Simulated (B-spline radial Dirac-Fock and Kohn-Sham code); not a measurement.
Neutral radon. Level of theory: Dirac partial waves in the static Dirac–Fock field with Furness–McCarthy exchange, no polarisation or absorption; calculated with a B-spline radial code.

Predict the main features of the following plot. Differential cross section for elastic electron scattering against angle at 538 eV and 46.2 keV, computed at the marked angles.

At 538 eV the cross section is 135 bohr²/sr at 0°, 0.57 at 90° and 0.95 at 180°, with minima near 70°, 110° and 150°; the integral is 16.0 bohr². At 46.2 keV the cross section is 576 bohr²/sr at 0°, 9.3 × 10⁻⁴ at 90° and 5.4 × 10⁻⁴ at 180°, without a marked minimum on this grid; the integral is 1.47 bohr².

The result:

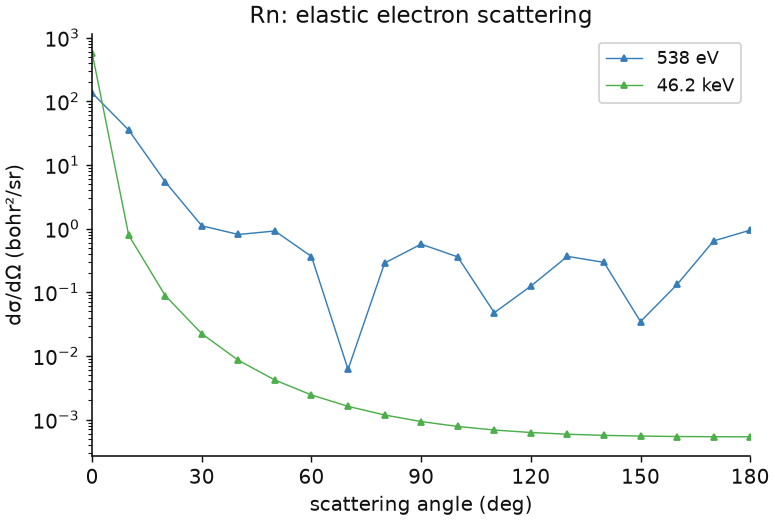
